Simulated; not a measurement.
## A low-energy model for VS2 (1H sheet): bands, U and J

Aim: U, U′ and J for the V d shell of VS2 (1H sheet).

Main program and level: unnamed code; non-magnetic PBE, then constrained RPA, plane waves, PAW.

### 1. Starting point

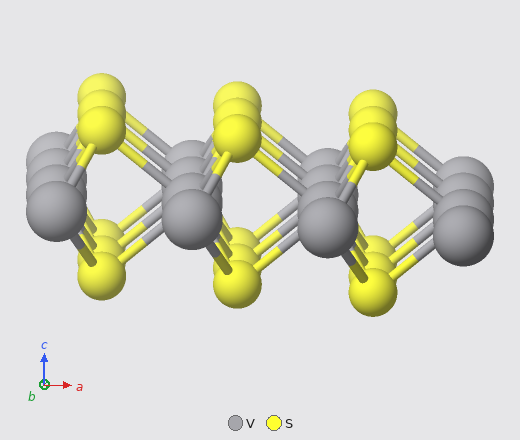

The starting structure, seen nearly edge on (vanadium grey, sulfur yellow). 3×3×1 cells are drawn. Bonds to atoms that aren't drawn are left out. Some periodic images of atoms are drawn too.

The cell holds 3 atoms: 1 V and 2 S. Its edges and angles: a = 3.167 Å, b = 3.167 Å, c = 30.002 Å, α = 90.0°, β = 90.0°, γ = 120.0°. Vacuum lies along c.

Coordinates:

```cif
data_structure
_symmetry_space_group_name_H-M 'P 1'
_symmetry_Int_Tables_number 1
_cell_length_a 3.1666
_cell_length_b 3.1666
_cell_length_c 30.0017
_cell_angle_alpha 90.000
_cell_angle_beta 90.000
_cell_angle_gamma 120.000
_cell_volume 260.53
loop_
_atom_site_label
_atom_site_type_symbol
_atom_site_fract_x
_atom_site_fract_y
_atom_site_fract_z
_atom_site_occupancy
V1 V 0.00000 0.00000 0.31316 1
S2 S 0.33333 0.66667 0.36257 1
S3 S 0.33333 0.66667 0.26375 1
```

The structure was relaxed with PBE. The structure was generated from a model, not taken from a measurement. The runs that relaxed it are not among those shown. The program's search for lower electronic states was switched off, so nothing shows that the state found is the lowest. The default PAW set here is soft_2. Its files were made with PBE. The Coulomb interaction is cut off across the vacuum.

### 2. PBE bands and orbital weights

This step: DFT, PBE, plane waves, PAW.

File input.yaml:

```yaml
crystal:
  lattice:
    - [-2.74232577, 1.58328252, 0.0]
    - [0.0, -3.16656505, 0.0]
    - [0.0, 0.0, 30.0017365]
  atoms:
    - { symbol: V, position: [0.0, 0.0, 0.3131624804] }
    - { symbol: S, position: [0.3333333333, 0.6666666667, 0.3625707687] }
    - { symbol: S, position: [0.3333333333, 0.6666666667, 0.2637541921] }
  periodic: [true, true, false]
kpoints:
  mp_grid: { grid: [12, 12, 1] }
  band_path:
    path:
      - [0.0, 0.0, 0.0]
      - [0.5, 0.0, 0.0]
      - [0.33333333, 0.33333333, 0.0]
      - [0.0, 0.0, 0.0]
    npoints: 10
hamiltonian:
  xc: pbe
scf:
  occupations: { method: gaussian, width: 0.08 }
  n_extra_bands: 19
  max_iter: 150
  lower_state_search: "off"
output:
  eigenvalues: true
  forces: true
  stress: true
  fatbands: true
  write_density: true
  write_potential: true
  elf: true
  volumetric_format: npy
```

Launch:

```sh
$ dft run input.yaml --threads 4 --pin off --max-ram 14745MiB --backend cpu --events-out ev --progress --plain --runs-dir out
```

Numbers of over 12 decimals in the logs are rounded to 6 here.

What it wrote:

```text
scf.n_extra_bands = 19 over 13 filled bands (N_el = 25.0): the run solves 32 bands
Engine: dft, aarch64-unknown-linux-gnu
Pseudopotentials: kind: paw
Pseudopotential: V, paw, valence charge 13, recommended cutoff 420 eV (normal), V.paw
Pseudopotential: S, paw, valence charge 6, recommended cutoff 420 eV (normal), S.paw
Functional definition: PBE
  parameter kappa = 0.804
  parameter beta = 0.066725
  exchange = pbe_x(kappa = kappa, mu = beta*pi^2/3)
  correlation = pbe_c(beta = beta)
Crystal: 3 atoms, lattice volume = 260.528 Å³
Basis set: ecut = 420 eV, 4997 PW (Γ), exchange–correlation on 48×48×432 points (8 copies of the dense FFT grid, shifted against one another)
Bands: 32, of which v1, the nominal top of the filled ones, is band 13 counted from 1 (12 counted from 0)
Symmetry: 12 space group operations
Space group: P-6m2 (ITA 187), of the structure as read, at distance tolerance 6.4e-5 Å
k-points: 19 of 144 (time reversal used)
Non-local potential: V, projectors of the file, l = 0: 3, l = 1: 2, l = 2: 3, l = 3: 1
Non-local potential: S, projectors of the file, l = 0: 2, l = 1: 2, l = 2: 2
PAW form: soft (Blöchl's): semilocal exchange-correlation on the pseudo side does not see the compensation charge
PAW one-centre angular grid: V, 590 points (default); XC on 64 Gauss nodes
PAW one-centre angular grid: S, 110 points (default); XC on 64 Gauss nodes
Initial density: superposition of atomic densities (neutral atoms: chi_scale 0, normalization atom), corrected by the library's trained network
Initial wavefunctions: pseudopotential atomic-orbital guess
Functional: x = pbe(κ = 0.804, μ = 0.219515), c = pbe(β = 0.066725)
SCF iter   1: F=—  HF=-4719.143366 eV  |F-HF|=—  |Δ(HF+E_count)|=         —  Δρ=3.54e-3  dr2=3.65e-2  ethr=1.77e-3  ⟨swp⟩=11.6  Hψ=4906  notcnv=0  defer=121
preconditioner: auto → LDOS  [metal: Δε(μ)=0.052 eV  Ē_g=13.177 eV  σ=0.080 eV  W_gap=0.33  n_scr=16 (ndim 8)  ℏωp=9.5 eV  f_vac=0.769  D(μ)=3.04/eV (n_scr^D=12)  β→1.0]
SCF iter   2: F=—  HF=-4719.146962 eV  |F-HF|=—  |Δ(HF+E_count)|=   3.60e-3  Δρ=2.16e-3  dr2=1.02e-2  ethr=1.46e-4  ⟨swp⟩=3.4  Hψ=1184  notcnv=0  defer=284
SCF iter   3: F=—  HF=-4719.145836 eV  |F-HF|=—  |Δ(HF+E_count)|=   1.13e-3  Δρ=5.28e-4  dr2=7.24e-4  ethr=4.08e-5  ⟨swp⟩=3.6  Hψ=767  notcnv=0  defer=284
SCF iter   4: F=—  HF=-4719.145782 eV  |F-HF|=—  |Δ(HF+E_count)|=   5.36e-5  Δρ=1.08e-4  dr2=3.69e-5  ethr=2.90e-6  ⟨swp⟩=2.8  Hψ=594  notcnv=0  defer=284
SCF iter   5: F=—  HF=-4719.145819 eV  |F-HF|=—  |Δ(HF+E_count)|=   3.69e-5  Δρ=2.13e-5  dr2=5.27e-7  ethr=1.47e-7  ⟨swp⟩=2.7  Hψ=607  notcnv=0  defer=284
iter 6 met the thresholds in force, and the SCF goes on: an eigenvalue changes by 12.77 meV, over its tolerance of 10.00 meV (output.eigenvalues, Limitations)
SCF iter   6: F=-4719.145823 eV  HF=-4719.145822 eV  |F-HF|=8.51e-8  |Δ(HF+E_count)|=   3.04e-6  Δρ=4.87e-6  dr2=8.46e-8  ethr=4.00e-10  ⟨swp⟩=31.2  Hψ=8121  notcnv=0
SCF iter   7: F=-4719.145823 eV  HF=-4719.145823 eV  |F-HF|=2.61e-8  |Δ(HF+E_count)|=   1.24e-7  Δρ=1.31e-6  dr2=2.91e-9  ethr=3.39e-10  ⟨swp⟩=15.7  Hψ=4242  notcnv=0
SCF 1 converged in 7 iterations: F = -4719.145823 eV  dr2 = 2.91e-9
  greatest PAW one-centre occupation: 1.000 electrons in one spin orbital (limit 2), on the V atom at site 0 (counted from 0), in its partial waves of l = 0
NSCF: frozen V_eff on 31 k-points
WARN: The input density's exchange-correlation potential varies sharply where the density is thin. Do not read a vacuum level from v_tot or v_xc, or from such a field of the output density. On a cell that repeats whose density bears no net charge and no dipole along the vacuum's axis use v_es (v_loc + v_h of the components); under efield.dipole_correction with no amplitude use v_es + v_field, which holds any external [...]
SCF converged after 7 iterations
an eigenvalue changed by more than its tolerance at an iteration that met the thresholds in force, so the SCF went on 1 time: the last check found none over its tolerance
Free energy (F): -4719.145823 eV
Harris-Foulkes:  -4719.145823 eV  (|F-HF|=2.61e-8)
Internal energy: -4719.136285 eV  (E = F + TS)
E sigma→0 (E₀):  -4719.141054 eV
Entropy (-TS):   -0.009538 eV (-3.179 meV/atom)
Fermi energy:    -6.030169 eV
--- Per-component energies (eV) ---
  E_band       = -590.878515
  E_kinetic    = 550.084272
  E_local      = -41731.585597  (includes V_loc(G=0)·N_el)
  E_nonlocal   = 9.837461
  E_hartree    = 20563.738288
  E_xc         = -324.930992
  E_vxc        = -340.590086  (∫ρ·V_xc dr)
  E_paw        = -2312.339714  (= ΣΔE_a)
  E_vpaw       = -206.098676  (= ΣTr[D̂ρ^β])
  E_aug_tail   = 0.000268  (compensation charges beyond the density's cutoff)
  E_ewald      = 18526.059729
  E_smearing   = -0.009538  (= −TS)
  E_closure    = 0.000000  (closes the sum)
  Σ components = -4719.145823   (vs F -4719.145823, Δ=0.00e0)
--- Forces (eV/Å), atoms counted from 1 ---
  atom   1  V      0.00000000    -0.00000000    -0.00000000
  atom   2  S     -0.00000000     0.00000000     0.01326279
  atom   3  S     -0.00000000     0.00000000    -0.01326279
  max |Σ_I F_I| component: 6.94e-17 eV/Å
--- 2D stress c σ (N/m, compression-positive) ---
       -0.024015       0.000000       0.000000
       -0.000000      -0.024015      -0.000000
        0.000000       0.000000       0.000000
  P = ½ c Tr σ = -0.0240 N/m
--- Band table (eV; the first three rows and the last of 19) ---
  k-point 0: bands = [... 9 lower, -7.3948, -6.9147, -6.9147, -5.4361, -3.2993, -3.2993, -3.0477, -3.0477, ... 15 higher]
  k-point 1: bands = [... 9 lower, -7.6437, -7.0528, -6.8183, -5.4844, -3.4825, -3.3137, -3.1879, -3.1782, ... 15 higher]
  k-point 2: bands = [... 9 lower, -7.6414, -7.3846, -6.8408, -5.6820, -3.7427, -3.6651, -3.4928, -2.9371, ... 15 higher]
  k-point 18: bands = [... 9 lower, -9.2493, -8.9532, -7.3940, -5.5905, -4.6282, -3.3778, -3.3492, -2.1786, ... 15 higher]
  ° read free of the cell's end (the report's vacuum.weakly_bound_levels)
```

Run time: 11 s. Hardware: 4 threads of Arm Neoverse V2, shared host; peak memory 0.62 GiB; 42 s of CPU time.

Electronic bands along the path, in eV, zero at the Fermi level:

```
point  band 9  band 10  band 11  band 12  band 13  band 14  band 15  band 16
    Γ   -1.84    -1.36    -0.88    -0.88     0.59     2.73     2.73     2.98
    M   -3.51    -2.35    -1.24    -0.92    -0.23     1.69     2.04     3.50
    K   -4.11    -3.22    -2.92    -1.36     0.44     1.40     2.65     2.68
    Γ   -1.84    -1.36    -0.88    -0.88     0.59     2.73     2.73     2.98
```

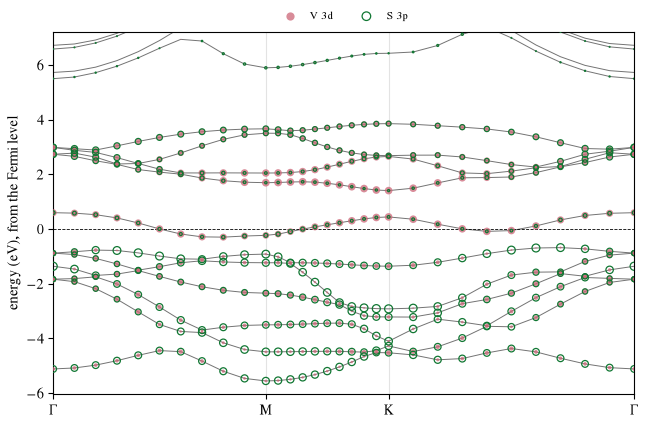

Electronic bands along the path; dots are coloured as in the legend, and their area grows with the weight.

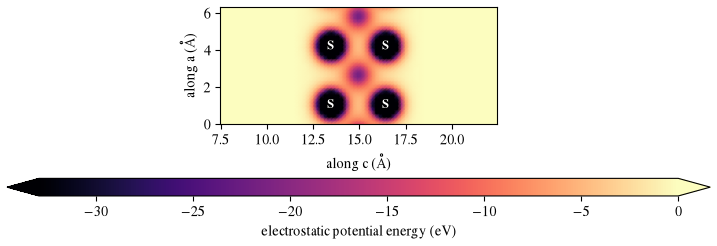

Electrostatic potential energy in the ca plane at fractional y = 0.667, with atoms of S within 0.2 Å of it. With pseudopotentials it is smooth inside the atoms' cores, unlike the true potential. The far vacuum is left out of the map.

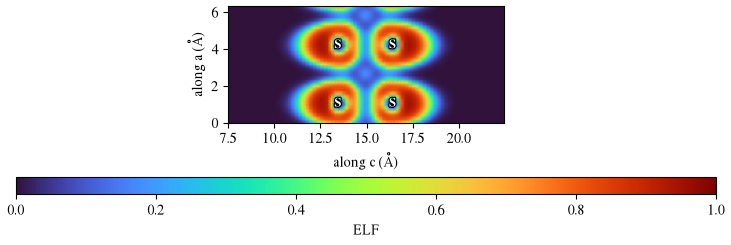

ELF in the ca plane at fractional y = 0.667, with atoms of S within 0.2 Å of it. It is the smooth field of the valence electrons, not physical close to the nuclei. The far vacuum is left out of the map.

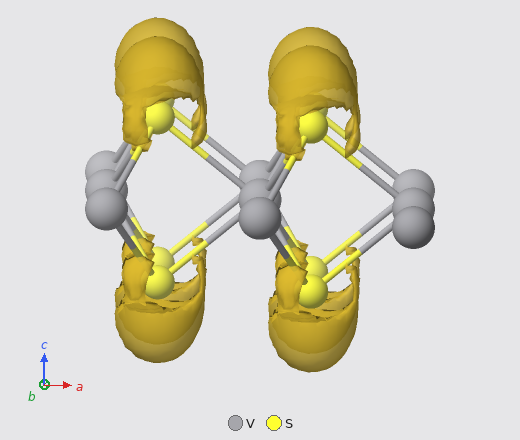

Surface of ELF = 0.85. 2×2×1 cells are drawn. Bonds to atoms that aren't drawn are left out.

### 3. Constrained RPA: V d, bands v1 to c4, 6×6×1 mesh, medium accuracy

Constrained RPA screens the interaction with every transition except those inside the target bands, which a later many-body model would treat itself.

This step: constrained RPA on PBE, plane waves, PAW.

input.yaml, the sections that differ from step 2:

```yaml
kpoints:
  mp_grid: { grid: [12, 12, 1] }
output:
  crpa:
    kmesh: [6, 6, 1]
    target_bands: [v1, c4]
    projections: [{ species: V, l: d, shell: 3 }]
  local_orbitals:
    kmesh: [12, 12, 1]
    orbitals: [{ species: V, l: d, shell: 3 }]
    window: { bands: [v1, c4] }
    seedname: lo
# crystal, hamiltonian, scf: as in step 2
```

What it wrote:

```text
[...]
Crystal: 3 atoms, lattice volume = 260.528 Å³
Basis set: ecut = 420 eV, 4997 PW (Γ)
Bands: 32, of which v1, the nominal top of the filled ones, is band 13 counted from 1 (12 counted from 0)
Symmetry: 12 space group operations
[...]
k-points: 19 of 144 (time reversal used)
[...]
SCF iter   1: F=—  HF=-4719.143476 eV  |F-HF|=—  |Δ(HF+E_count)|=         —  Δρ=3.54e-3  dr2=3.65e-2  ethr=1.77e-3  ⟨swp⟩=11.6  Hψ=4906  notcnv=0  defer=121
[...]
SCF iter   6: F=-4719.145892 eV  HF=-4719.145892 eV  |F-HF|=2.71e-8  |Δ(HF+E_count)|=   3.28e-6  Δρ=4.82e-6  dr2=8.56e-8  ethr=4.00e-10  ⟨swp⟩=20.1  Hψ=5847  notcnv=0
SCF 1 converged in 6 iterations: F = -4719.145892 eV  dr2 = 8.56e-8
[...]
NSCF: frozen V_eff on 22 k-points
[...]
cRPA screening: q 1/36
cRPA screening: q 2/36
cRPA screening: q 8/36 (q-point 3)
cRPA screening: q 14/36 (q-point 4)
cRPA screening: q 17/36 (q-point 8)
cRPA screening: q 23/36 (q-point 9)
cRPA screening: q 35/36 (q-point 15)
SCF converged after 6 iterations
Free energy (F): -4719.145892 eV
[...]
Internal energy: -4719.136353 eV  (E = F + TS)
E sigma→0 (E₀):  -4719.141122 eV
Entropy (-TS):   -0.009539 eV (-3.180 meV/atom)
Fermi energy:    -6.030270 eV
[...]
--- Band table (eV; the first three rows and the last of 19) ---
  k-point 0: bands = [... 9 lower, -7.3948, -6.9148, -6.9148, -5.4361, -3.2993, -3.2993, -3.0478, -3.0478, ... 15 higher]
  k-point 1: bands = [... 9 lower, -7.6437, -7.0528, -6.8183, -5.4845, -3.4826, -3.3138, -3.1880, -3.1783, ... 15 higher]
  k-point 2: bands = [... 9 lower, -7.6415, -7.3847, -6.8408, -5.6821, -3.7428, -3.6652, -3.4929, -2.9372, ... 15 higher]
  k-point 18: bands = [... 9 lower, -9.2494, -8.9532, -7.3941, -5.5907, -4.6283, -3.3780, -3.3493, -2.1787, ... 15 higher]
  the weakly bound empty levels are not read free of the cell's end (no_gap_told)
--- cRPA (band scheme, projected local orbitals): target bands 13..17 (1-based), 5 Wannier function(s), 6×6×1 mesh, 34 bands' worth read of 39 solved, ecut_chi 136.0 eV, v(q+G=0) probe_charge, pair densities all_electron ---
  χ-basis size per q: N_G = 855..981
  window electrons = 1.0000, filled by tetrahedron_uncorrected; constrained ε̄⁻¹(q = 0, 0) head = 0.553806; min gauge Gram eig = 0.3749
  Kanamori averages over each shell's own Wannier functions (sites counted from 0, functions from 1):
    Site 0, 3D, 5 of 5 d orbitals (Wannier functions 1, 2, 3, 4, 5; wannier90's mr 1, 2, 3, 4, 5):
      screened: U = 2.5218 eV, U' = 1.9517 eV, J = 0.2646 eV
      screened d-shell averages: U_bar = F0 = 2.0657 eV, J_bar = 0.3786 eV
      screened, to within: U = 5.4e-3 eV, U' = 5.4e-3 eV, J = 3.9e-4 eV
      screened d-shell averages, to within: U_bar = 4.7e-3 eV, J_bar = 5.7e-4 eV
      bare: V = 12.7129 eV, V' = 11.8132 eV, J = 0.3979 eV
      bare d-shell averages: V_bar = F0 = 11.9931 eV, J_bar = 0.5778 eV
  Hermiticity witness max|P − P†| over intra, direct and exchange elements: 1.78e-14 eV (screened), 5.33e-15 eV (bare)
  Reality witness max|Im| over intra, direct and exchange elements: 1.27e-9 eV (screened), 9.63e-17 eV (bare)
```

The job ended after 1.7 min (4 threads; peak memory 1.6 GiB; 6.6 min of CPU time).

Numbers from this step:

* U: 2.522 eV
* U prime (inter-orbital): 1.952 eV
* J: 0.2646 eV
* bare V: 12.71 eV
* bare J: 0.3979 eV
* stated bound on U: 0.005341 eV
* U over bare V: 0.1984
* electrons in the window: 1.0000
* head of the constrained inverse dielectric matrix: 0.5538
* least eigenvalue of the projection's overlap: 0.3749
* target functions: 5
* bands in the sums: 34
* r.m.s. miss of the model bands: 0.002053 eV
* width of the target bands: 4.152 eV
* weight of the projected orbitals in the window: 0.6435

On the V d shell, screening brings the on-site interaction from 12.7 eV down to U = 2.52 eV.

Kanamori averages over each shell's functions. Crpa shells, by row:

```
site  element  shell  orbitals  U (eV)  U' (eV)  J (eV)  bare V (eV)  bare V' (eV)  bare J (eV)  bound on U (eV)
   1        V     3D         5   2.522    1.952  0.2646        12.71         11.81       0.3979         0.005341
```

Density-density elements U_iijj, eV. U matrix, by row:

```
  orbital  V1 dz2  V1 dxz  V1 dyz  V1 dx2-y2  V1 dxy
   V1 dz2   2.959     2.1     2.1      1.961   1.961
   V1 dxz     2.1   2.335   1.822      1.868   1.877
   V1 dyz     2.1   1.822   2.335      1.877   1.868
V1 dx2-y2   1.961   1.868   1.877       2.49   2.082
   V1 dxy   1.961   1.877   1.868      2.082    2.49
```

Exchange elements U_ijji, eV. J matrix, by row:

```
  orbital  V1 dz2  V1 dxz  V1 dyz  V1 dx2-y2  V1 dxy
   V1 dz2       -   0.214   0.214      0.367   0.367
   V1 dxz   0.214       -   0.257      0.261   0.251
   V1 dyz   0.214   0.257       -      0.251   0.261
V1 dx2-y2   0.367   0.261   0.251          -   0.204
   V1 dxy   0.367   0.251   0.261      0.204       -
```

Projected local orbitals of the target window. The electronic bands at the labelled points (eV, zero at the Fermi level; # counts the bands kept):

```
point     #1    #2    #3    #4
    Γ   0.59  2.73  2.73  2.98
    M  -0.23  1.69  2.04  3.50
    K   0.44  1.40  2.65  2.68
    Γ   0.59  2.73  2.73  2.98
```

The same for Kohn-Sham, solved directly:

```
point     #1    #2    #3    #4
    Γ   0.59  2.73  2.73  2.98
    M  -0.23  1.69  2.04  3.50
    K   0.44  1.40  2.65  2.68
    Γ   0.59  2.73  2.73  2.98
```

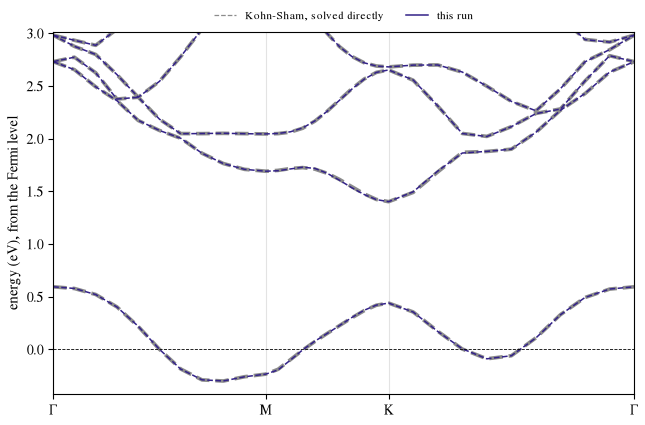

Electronic bands along the path; dashed: Kohn-Sham, solved directly.

Onsite levels, by row:

```
  orbital  level less Fermi level (eV)
   V1 dz2                        1.086
   V1 dxz                        3.138
   V1 dyz                        3.138
V1 dx2-y2                        1.549
   V1 dxy                        1.549
```

Largest distinct elements between sites. Hoppings, by row:

```
     from         to     cell  distance (Å)   t (eV)
   V1 dz2  V1 dx2-y2   -1 0 0         3.167   0.3573
   V1 dxy     V1 dz2   -1 0 0         3.167  -0.3551
V1 dx2-y2     V1 dxy    1 0 0         3.167   0.3141
   V1 dz2     V1 dxy   0 -1 0         3.167  -0.2637
   V1 dz2  V1 dx2-y2    0 1 0         3.167  -0.2578
   V1 dxy     V1 dxy   0 -1 0         3.167   0.2468
V1 dx2-y2     V1 dxy   0 -1 0         3.167  -0.2238
   V1 dyz     V1 dxz    2 2 0         6.333   0.2034
V1 dx2-y2  V1 dx2-y2  -1 -1 0         3.167   0.1947
   V1 dyz     V1 dyz    0 2 0         6.333   0.1496
V1 dx2-y2     V1 dxy  -1 -1 0         3.167   0.1336
   V1 dyz     V1 dyz   0 -1 0         3.167  -0.1294
```

(Part 1 of 2 ends here.)

[Paths, hosts, dates, memory and timing lines, banners, echoed tables and standing remarks are left out of the program output.]

[Logs are printed without paths, hosts, clocks, repeated set-up lines and the standing remarks that a program may print on its own settings, such as how far it seeks lower states.]

[Runs of the session that timed out or met a known fault of the program may be left out.]

[Hosts, paths, dates, database ids (printed as entryN), source tags and the programs' standing remarks are cut or masked in the printed files.]
